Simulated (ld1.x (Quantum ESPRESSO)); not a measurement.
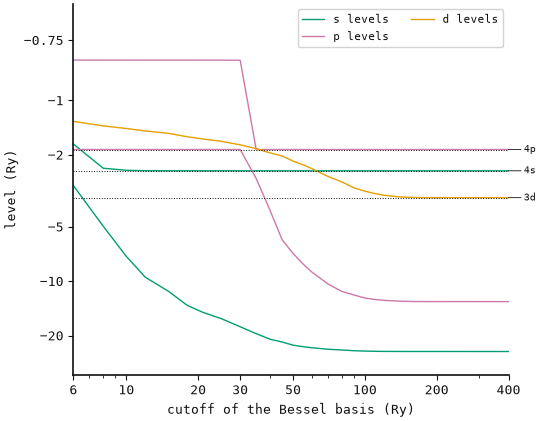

*The pseudo-atom Hamiltonian at the reference potential is diagonalised in spherical Bessel functions (20 bohr box) up to the cutoff. Curves: the lowest levels of each channel that holds a bound state. Dotted lines: the all-electron valence levels.*

- Ghost states: below the valence levels: s at -333.2 eV, p at -176.5 eV. A ghost is a state of the pseudo-atom that lies below a valence level of its channel, or is bound in a channel without one, and matches no all-electron valence level; bound levels above the valence ones can be real empty states. In Ry: s -24.49, p -12.97.
- Onset of the ghost: the lowest s curve lies clearly below the lowest valence level of its channel already at the lowest cutoff, 6 Ry, and ends at -24.49 Ry.
- All-electron valence levels: 4s: -2.45 Ry; 4p: -1.87 Ry; 3d: -3.5 Ry.

## Pseudopotential generation for Ni

Nickel (Ni, Z = 28), core [Ar], reference valence 3d7 4s0 4p0 (an ion of charge +3), valence charge 10. Computed at this level: PAW potential, revPBE, scalar-relativistic, made with ld1.x (Quantum ESPRESSO) 7.5.

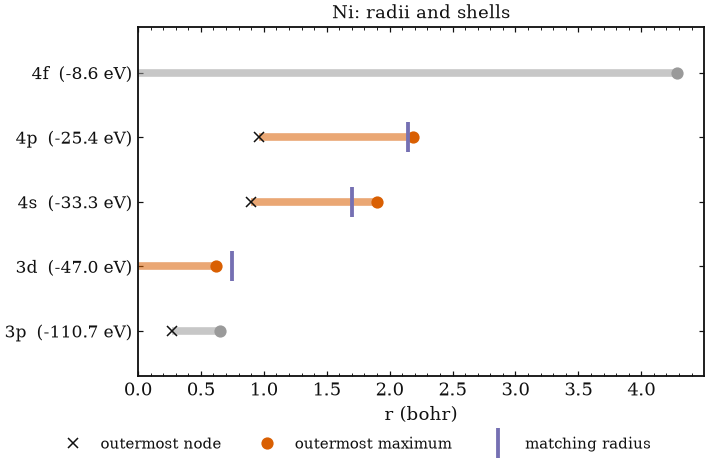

*Outer shells of the all-electron reference atom: each bar runs from the outermost node (or the nucleus) to the outermost maximum of u(r); the tick is the radius chosen for the pseudo-wave. Shells without a tick have no pseudo-wave of their own. Levels, nodes and maxima are from ld1.x, scalar-relativistic.*

- Radii against the shells: 3d: 0.75 bohr, outside the maximum; 4s: 1.70 bohr, between node and maximum; 4p: 2.15 bohr, between node and maximum.

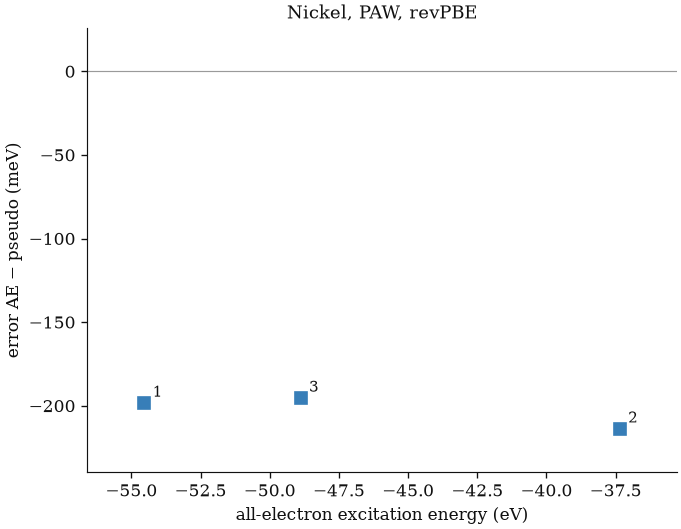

*Errors, all-electron minus pseudo, of the energies of valence configurations relative to the unpolarised reference 3d7 4s0 4p0. Points: 1 = 3d8 4s1 4p0; 2 = 3d8 4s0 4p0; 3 = 3d8 4s0 4p1. Not all tests gave a result: test run stopped at test 5 of 7 (negative rho), 1 before it not solved.*

- Worst configuration: 3d8 4s0 4p0 (charge +2): the error is -214 meV on an all-electron energy of -37.35 eV relative to the reference, or 0.57 %.
- Errors in meV: 3d8 4s1 4p0: -199; 3d8 4s0 4p0: -214; 3d8 4s0 4p1: -196. The potential isn't sound: its ghost test gives ghost states below the valence levels: s at -333.2 eV, p at -176.5 eV.

These pictures come from the run below.

### Input
```
 &input
   title='Ni', zed=28., rel=1, dft='REVPBE', iswitch=3,
   config='[Ar] 3d7 4s0 4p0 4f-2',
   nld=4, rlderiv=2.35, eminld=-5.0, emaxld=5.0, deld=0.02
 /
 &inputp
   pseudotype=3, lpaw=.true., tm=.true., lloc=-2, rcloc=0.55,
   nlcc=.true., new_core_ps=.true., rcore=0.45,
   which_augfun='BESSEL', rmatch_augfun=0.50,
   file_pseudopw='Ni.UPF', file_wfcaegen='ae.wfc', file_wfcncgen='nc.wfc', file_beta='beta', file_chi='chi', file_wfcusgen='us.wfc'
 /
8
4S  1  0   0.00   0.00  1.40  1.70  0.0
4S  1  0   0.00   0.15  1.40  1.70  0.0
4P  2  1   0.00   0.00  1.85  2.15  0.0
4P  2  1   0.00  -1.55  1.85  2.15  0.0
3D  3  2   7.00   0.00  0.60  0.75  0.0
3D  3  2   0.00  -2.90  0.60  0.75  0.0
4F  4  3  -2.00   0.40  1.75  2.00  0.0
4F  4  3  -2.00   1.00  1.75  2.00  0.0
 &test
   configts(1)='3d7 4s0 4p0'
 /
```

### Input of the test run
```
 &input
   title='Ni', zed=28., rel=1, dft='REVPBE', iswitch=2,
   config='[Ar] 3d7 4s0 4p0 4f-2'
 /
 &test
   file_pseudo='Ni.UPF', nconf=8,
   configts(1)='3d7 4s0 4p0',
   configts(2)='3d8 4s2 4p0',
   configts(3)='3d8 4s1 4p0',
   configts(4)='3d8 4s0 4p0',
   configts(5)='3d8 4s0 4p1',
   configts(6)='3d8 4s1 4p1',
   configts(7)='3d7 4s2 4p0',
   configts(8)='3d8.5 4s1.5 4p0'
 /
```

Launched with:
```bash
ld1.x < Ni.in > Ni.out
```

### Output
```
     Program LD1 v.7.5
     --------------------------- All-electron run ----------------------------

     Ni
     scalar relativistic calculation

     atomic number is 28.00
     dft =REVPBE   lsd =0 sic =0 latt =0  beta=0.20 tr2=1.0E-14
     Exchange-correlation= REVPBE
                           (   1   4   4   4   0   0   0)
     mesh =1195 r(mesh) =  98.77016 a.u. xmin = -7.00 dx = 0.01250
     1 Ry =  13.60569312 eV, c = 137.03599908

     n l     nl                  e(Ry)          e(Ha)          e(eV)
     1 0     1S 1( 2.00)      -606.5945      -303.2973     -8253.1389
     2 0     2S 1( 2.00)       -75.1361       -37.5681     -1022.2791
     2 1     2P 1( 6.00)       -65.0405       -32.5202      -884.9205
     3 0     3S 1( 2.00)       -11.0679        -5.5340      -150.5868
     3 1     3P 1( 6.00)        -8.1329        -4.0665      -110.6541
     3 2     3D 1( 7.00)        -3.4509        -1.7255       -46.9519
     4 0     4S 1( 0.00)        -2.4508        -1.2254       -33.3442
     4 1     4P 1( 0.00)        -1.8684        -0.9342       -25.4211

     final scf error:  2.5E-15 reached in  40 iterations

     Etot =   -3036.684539 Ry,   -1518.342270 Ha,  -41316.197950 eV

     Ekin =    3079.055652 Ry,    1539.527826 Ha,   41892.686310 eV
     Encl =   -7215.816126 Ry,   -3607.908063 Ha,  -98176.179845 eV
     Eh   =    1224.761889 Ry,     612.380945 Ha,   16663.734416 eV
     Exc  =    -124.685954 Ry,     -62.342977 Ha,   -1696.438831 eV

     normalization and overlap integrals

     s(1S/1S) =  1.000000  <r> =   0.0541  <r2> =    0.0039  r(max) =   0.0353
     s(2S/2S) =  1.000000  <r> =   0.2449  <r2> =    0.0708  r(max) =   0.2055
     s(2P/2P) =  1.000000  <r> =   0.2153  <r2> =    0.0569  r(max) =   0.1641
     s(3S/3S) =  1.000000  <r> =   0.7353  <r2> =    0.6234  r(max) =   0.6410
     s(3P/3P) =  1.000000  <r> =   0.7692  <r2> =    0.6957  r(max) =   0.6491
     s(3D/3D) =  1.000000  <r> =   0.8955  <r2> =    1.0174  r(max) =   0.6174
     s(4S/4S) =  1.000000  <r> =   2.1399  <r2> =    5.1681  r(max) =   1.9018
     s(4P/4P) =  1.000000  <r> =   2.4690  <r2> =    6.8966  r(max) =   2.1821

     ------------------------ End of All-electron run ------------------------

     --------------------- Generating PAW atomic setup --------------------

      Generating local potential from pseudized AE potential:
      Matching radius rcloc =   0.5500
      Enforcing V''(0)=0 (lloc=-2)

      Local pseudo, rcloc= 0.545 Estimated cut-off energy=   100.60 Ry

      Computing core charge for nlcc:

       r > 0.45 : true rho core
      Core charge pseudized with two Bessel functions
      Integrated core pseudo-charge :  10.57
      Wfc-us  4S rcutus= 1.721  Estimated cut-off energy=    14.37 Ry
      Wfc-us  4S rcutus= 1.721  Estimated cut-off energy=    18.18 Ry
      Wfc-us  4P rcutus= 2.155  Estimated cut-off energy=    16.06 Ry
      Wfc-us  4P rcutus= 2.155  Estimated cut-off energy=    16.55 Ry
      Wfc-us  3D rcutus= 0.754  Estimated cut-off energy=   197.55 Ry
      Wfc-us  3D rcutus= 0.754  Estimated cut-off energy=   199.07 Ry
      Wfc-us  4F rcutus= 1.999  Estimated cut-off energy=    36.86 Ry
      Wfc-us  4F rcutus= 1.999  Estimated cut-off energy=    37.65 Ry

     Required augmentation: BESSEL   radius:    0.500000
     Suggested rho cutoff for augmentation: 605.01 Ry

     Estimated PAW energy = -180.453734 Ryd

     The PAW screened D coefficients
     0.88514     1.09963     0.00000     0.00000     0.00000     0.00000
     0.00000     0.00000
     1.09963     1.36141     0.00000     0.00000     0.00000     0.00000
     0.00000     0.00000
     0.00000     0.00000     0.89049     0.75625     0.00000     0.00000
     0.00000     0.00000
     0.00000     0.00000     0.75625     0.64242     0.00000     0.00000
     0.00000     0.00000
     0.00000     0.00000     0.00000     0.00000    -1.82334    -1.35668
     0.00000     0.00000
     0.00000     0.00000     0.00000     0.00000    -1.35668    -1.00896
     0.00000     0.00000
     0.00000     0.00000     0.00000     0.00000     0.00000     0.00000
    -0.00685    -0.00680
     0.00000     0.00000     0.00000     0.00000     0.00000     0.00000
    -0.00680    -0.00546

     The PAW descreened D coefficients (US)
     0.69348     0.18549     0.00000     0.00000     0.00000     0.00000
     0.00000     0.00000
     0.18549    -0.35578     0.00000     0.00000     0.00000     0.00000
     0.00000     0.00000
     0.00000     0.00000    -2.19482    -1.90220     0.00000     0.00000
     0.00000     0.00000
     0.00000     0.00000    -1.90220    -1.64564     0.00000     0.00000
     0.00000     0.00000
     0.00000     0.00000     0.00000     0.00000     2.19744     1.69603
     0.00000     0.00000
     0.00000     0.00000     0.00000     0.00000     1.69603     1.30822
     0.00000     0.00000
     0.00000     0.00000     0.00000     0.00000     0.00000     0.00000
     0.12305     0.20711
     0.00000     0.00000     0.00000     0.00000     0.00000     0.00000
     0.20711     0.30437

     ------------------- End of pseudopotential generation -------------------

     --------------------------- All-electron run ----------------------------

     Ni
     scalar relativistic calculation

     atomic number is 28.00
     dft = SLA  PW   REVX PBC   lsd =0 sic =0 latt =0  beta=0.20 tr2=1.0E-14
     Exchange-correlation=  SLA  PW   REVX PBC
                           (   1   4   4   4   0   0   0)
     mesh =1195 r(mesh) =  98.77016 a.u. xmin = -7.00 dx = 0.01250
     1 Ry =  13.60569312 eV, c = 137.03599908

     n l     nl                  e(Ry)          e(Ha)          e(eV)
     1 0     1S 1( 2.00)      -606.5945      -303.2973     -8253.1389
     2 0     2S 1( 2.00)       -75.1361       -37.5681     -1022.2791
     2 1     2P 1( 6.00)       -65.0405       -32.5202      -884.9205
     3 0     3S 1( 2.00)       -11.0679        -5.5340      -150.5868
     3 1     3P 1( 6.00)        -8.1329        -4.0665      -110.6541
     3 2     3D 1( 7.00)        -3.4509        -1.7255       -46.9519
     4 0     4S 1( 0.00)        -2.4508        -1.2254       -33.3442
     4 1     4P 1( 0.00)        -1.8684        -0.9342       -25.4211

     final scf error:  2.5E-15 reached in  40 iterations

     Etot =   -3036.684539 Ry,   -1518.342270 Ha,  -41316.197950 eV

     Ekin =    3079.055652 Ry,    1539.527826 Ha,   41892.686310 eV
     Encl =   -7215.816126 Ry,   -3607.908063 Ha,  -98176.179845 eV
     Eh   =    1224.761889 Ry,     612.380945 Ha,   16663.734416 eV
     Exc  =    -124.685954 Ry,     -62.342977 Ha,   -1696.438831 eV

     normalization and overlap integrals

     s(1S/1S) =  1.000000  <r> =   0.0541  <r2> =    0.0039  r(max) =   0.0353
     s(2S/2S) =  1.000000  <r> =   0.2449  <r2> =    0.0708  r(max) =   0.2055
     s(2P/2P) =  1.000000  <r> =   0.2153  <r2> =    0.0569  r(max) =   0.1641
     s(3S/3S) =  1.000000  <r> =   0.7353  <r2> =    0.6234  r(max) =   0.6410
     s(3P/3P) =  1.000000  <r> =   0.7692  <r2> =    0.6957  r(max) =   0.6491
     s(3D/3D) =  1.000000  <r> =   0.8955  <r2> =    1.0174  r(max) =   0.6174
     s(4S/4S) =  1.000000  <r> =   2.1399  <r2> =    5.1681  r(max) =   1.9018
     s(4P/4P) =  1.000000  <r> =   2.4690  <r2> =    6.8966  r(max) =   2.1821

     ------------------------ End of All-electron run ------------------------

     Computing logarithmic derivative in   2.33746
     Computing logarithmic derivative in   2.33746
     Computing the partial wave expansion
     R is outside the sphere for l=    0 j= 0.00
     R is outside the sphere for l=    0 j= 0.00
     R is outside the sphere for l=    1 j= 0.00
     R is outside the sphere for l=    1 j= 0.00
     R is outside the sphere for l=    2 j= 0.00
     R is outside the sphere for l=    2 j= 0.00
     R is outside the sphere for l=    3 j= 0.00
     R is outside the sphere for l=    3 j= 0.00

     ---------------------- Testing the pseudopotential ----------------------

     Ni
     scalar relativistic calculation

     atomic number is 28.00   valence charge is 10.00
     dft = SLA  PW   REVX PBC   lsd =0 sic =0 latt =0  beta=0.20 tr2=1.0E-14
     mesh =1195 r(mesh) =  98.77016 xmin = -7.00 dx = 0.01250

     n l     nl             e AE (Ry)        e PS (Ry)    De AE-PS (Ry)
     3 2     3D   1( 7.00)       -3.45090       -3.45091        0.00001
     1 0     4S   1( 0.00)       -2.45075       -2.45076        0.00001
     2 1     4P   1( 0.00)       -1.86842       -1.86843        0.00001

     eps = 6.2E-16  iter =  4

     Etot =   -3036.684539 Ry,   -1518.342270 Ha,  -41316.197950 eV
     Etotps =  -180.453609 Ry,     -90.226804 Ha,   -2455.196422 eV

     Ekin =     140.169669 Ry,      70.084834 Ha,    1907.105501 eV
     Encl =    -246.504965 Ry,    -123.252482 Ha,   -3353.870906 eV
     Ehrt =      50.567587 Ry,      25.283793 Ha,     688.007067 eV
     Ecxc =    -124.685899 Ry,     -62.342950 Ha,   -1696.438085 eV
     (Ecc =     -24.692556 Ry,     -12.346278 Ha,    -335.959345 eV)

     ---------------------- End of pseudopotential test ----------------------
```

### Output of the test run (extracts)
```
     ---------------------- Testing the pseudopotential ----------------------

     Ni
     scalar relativistic calculation

     atomic number is 28.00   valence charge is 10.00
     dft =SLA  PW   REVX PBC   lsd =0 sic =0 latt =0  beta=0.20 tr2=1.0E-14
     mesh =1195 r(mesh) =  98.77016 xmin = -7.00 dx = 0.01250

     n l     nl             e AE (Ry)        e PS (Ry)    De AE-PS (Ry)
     3 2     3D   1( 7.00)       -3.45090       -3.45091        0.00001
     1 0     4S   1( 0.00)       -2.45075       -2.45076        0.00001
     2 1     4P   1( 0.00)       -1.86842       -1.86843        0.00001

     eps = 6.2E-16  iter =  4

     Etot =   -3036.684539 Ry,   -1518.342270 Ha,  -41316.197950 eV
     Etotps =  -180.453609 Ry,     -90.226804 Ha,   -2455.196422 eV

     Ekin =     140.169669 Ry,      70.084834 Ha,    1907.105501 eV
     Encl =    -246.504965 Ry,    -123.252482 Ha,   -3353.870906 eV
     Ehrt =      50.567587 Ry,      25.283793 Ha,     688.007067 eV
     Ecxc =    -124.685899 Ry,     -62.342950 Ha,   -1696.438085 eV
     (Ecc =     -24.692556 Ry,     -12.346278 Ha,    -335.959345 eV)

     ---------------------- End of pseudopotential test ----------------------

     ---------------------- Testing the pseudopotential ----------------------

     Ni
     scalar relativistic calculation

     atomic number is 28.00   valence charge is 10.00
     dft =SLA  PW   REVX PBC   lsd =0 sic =0 latt =0  beta=0.20 tr2=1.0E-14
     mesh =1195 r(mesh) =  98.77016 xmin = -7.00 dx = 0.01250

     n l     nl             e AE (Ry)        e PS (Ry)    De AE-PS (Ry)
     3 2     3D   1( 8.00)       -0.64782       -0.25265       -0.39517  !
     1 0     4S   1( 2.00)       -0.40942       -0.40942        0.00000
     2 1     4P   1( 0.00)       -0.08798       -0.08798        0.00000

     eps = 1.1E-25  iter =  6

     Etot =   -3041.370089 Ry,   -1520.685044 Ha,  -41379.948104 eV
     Etotps =  -109.860811 Ry,     -54.930406 Ha,   -1494.732484 eV
     dEtot_ae =      -4.685550 Ry
     dEtot_ps =      70.592797 Ry,   Delta E=     -75.278347 Ry

     Ekin =      -2.840037 Ry,      -1.420019 Ha,     -38.640672 eV
     Encl =       0.000000 Ry,       0.000000 Ha,       0.000000 eV
     Ehrt =       0.000000 Ry,       0.000000 Ha,       0.000000 eV
     Ecxc =    -107.020774 Ry,     -53.510387 Ha,   -1456.091811 eV
     (Ecc =     -24.692556 Ry,     -12.346278 Ha,    -335.959345 eV)

     ---------------------- End of pseudopotential test ----------------------

     ---------------------- Testing the pseudopotential ----------------------

     Ni
     scalar relativistic calculation

     atomic number is 28.00   valence charge is 10.00
     dft =SLA  PW   REVX PBC   lsd =0 sic =0 latt =0  beta=0.20 tr2=1.0E-14
     mesh =1195 r(mesh) =  98.77016 xmin = -7.00 dx = 0.01250

     n l     nl             e AE (Ry)        e PS (Ry)    De AE-PS (Ry)
     3 2     3D   1( 8.00)       -1.31075       -1.29015       -0.02059  !
     1 0     4S   1( 1.00)       -0.95868       -0.96050        0.00183
     2 1     4P   1( 0.00)       -0.55044       -0.55207        0.00163

     eps = 7.2E-15  iter = 46

     Etot =   -3040.692440 Ry,   -1520.346220 Ha,  -41370.728227 eV
     Etotps =  -184.446916 Ry,     -92.223458 Ha,   -2509.528139 eV
     dEtot_ae =      -4.007901 Ry
     dEtot_ps =      -3.993308 Ry,   Delta E=      -0.014594 Ry

     Ekin =     146.833914 Ry,      73.416957 Ha,    1997.777179 eV
     Encl =    -272.599180 Ry,    -136.299590 Ha,   -3708.900782 eV
     Ehrt =      67.798272 Ry,      33.899136 Ha,     922.442483 eV
     Ecxc =    -126.479923 Ry,     -63.239962 Ha,   -1720.847019 eV
     (Ecc =     -24.692556 Ry,     -12.346278 Ha,    -335.959345 eV)

     ---------------------- End of pseudopotential test ----------------------

     ---------------------- Testing the pseudopotential ----------------------

     Ni
     scalar relativistic calculation

     atomic number is 28.00   valence charge is 10.00
     dft =SLA  PW   REVX PBC   lsd =0 sic =0 latt =0  beta=0.20 tr2=1.0E-14
     mesh =1195 r(mesh) =  98.77016 xmin = -7.00 dx = 0.01250

     n l     nl             e AE (Ry)        e PS (Ry)    De AE-PS (Ry)
     3 2     3D   1( 8.00)       -2.07581       -2.05058       -0.02523  !
     1 0     4S   1( 0.00)       -1.57996       -1.57948       -0.00049
     2 1     4P   1( 0.00)       -1.10052       -1.09948       -0.00104

     eps = 1.8E-16  iter =  9

     Etot =   -3039.429680 Ry,   -1519.714840 Ha,  -41353.547491 eV
     Etotps =  -183.183023 Ry,     -91.591512 Ha,   -2492.332002 eV
     dEtot_ae =      -2.745141 Ry
     dEtot_ps =      -2.729415 Ry,   Delta E=      -0.015726 Ry

     Ekin =     145.710299 Ry,      72.855149 Ha,    1982.489607 eV
     Encl =    -264.094112 Ry,    -132.047056 Ha,   -3593.183440 eV
     Ehrt =      61.284852 Ry,      30.642426 Ha,     833.822886 eV
     Ecxc =    -126.084062 Ry,     -63.042031 Ha,   -1715.461055 eV
     (Ecc =     -24.692556 Ry,     -12.346278 Ha,    -335.959345 eV)

     ---------------------- End of pseudopotential test ----------------------

     ---------------------- Testing the pseudopotential ----------------------

     Ni
     scalar relativistic calculation

     atomic number is 28.00   valence charge is 10.00
     dft =SLA  PW   REVX PBC   lsd =0 sic =0 latt =0  beta=0.20 tr2=1.0E-14
     mesh =1195 r(mesh) =  98.77016 xmin = -7.00 dx = 0.01250

     n l     nl             e AE (Ry)        e PS (Ry)    De AE-PS (Ry)
     3 2     3D   1( 8.00)       -1.42851       -1.40536       -0.02315  !
     1 0     4S   1( 0.00)       -1.03053       -1.03207        0.00154
     2 1     4P   1( 1.00)       -0.60932       -0.61126        0.00194

     eps = 5.5E-15  iter = 20

     Etot =   -3040.277283 Ry,   -1520.138642 Ha,  -41365.079723 eV
     Etotps =  -184.031976 Ry,     -92.015988 Ha,   -2503.882590 eV
     dEtot_ae =      -3.592744 Ry
     dEtot_ps =      -3.578367 Ry,   Delta E=      -0.014377 Ry

     Ekin =     146.768468 Ry,      73.384234 Ha,    1996.886732 eV
     Encl =    -271.184452 Ry,    -135.592226 Ha,   -3689.652430 eV
     Ehrt =      66.773450 Ry,      33.386725 Ha,     908.499072 eV
     Ecxc =    -126.389442 Ry,     -63.194721 Ha,   -1719.615964 eV
     (Ecc =     -24.692556 Ry,     -12.346278 Ha,    -335.959345 eV)

     ---------------------- End of pseudopotential test ----------------------
```

### Key numbers

- outcome: generated, with a ghost state
- cutoffs needed: 200 Ry and over 300 Ry (the cutoffs, on a coarse ladder, from which the occupation-weighted sum of valence levels, in a spherical-Bessel basis at the reference potential, stays within 10 and 1 mRy of its value at 400 Ry); ghost states and empty shells don't enter this sum
- ghost test: ghost states below the valence levels: s at -333.2 eV, p at -176.5 eV (spherical-Bessel basis up to 400 Ry, 20 bohr box)
- configuration tests: test run stopped at test 5 of 7 (negative rho), 1 before it not solved
- lowest eigenvalue of the overlap operator S in a Bessel basis (separate test): 0.35 (p channel)
- largest excitation error among the tests solved: -214 meV (all-electron minus pseudo) for 3d8 4s0 4p0
- range over which the phases arctan(r u′/u) at the test radius agree within 0.05 rad (a looser test near the poles than one of phase shifts): s: up to about 3.1 Ry; p: up to about 3.3 Ry; d: over the whole range computed; f: up to about 1.6 Ry
- hardware: 1 CPU thread, shared host
- wall time: 1.7 s

### Notes

The potential has a bound ghost state, so it can't be used as it stands.
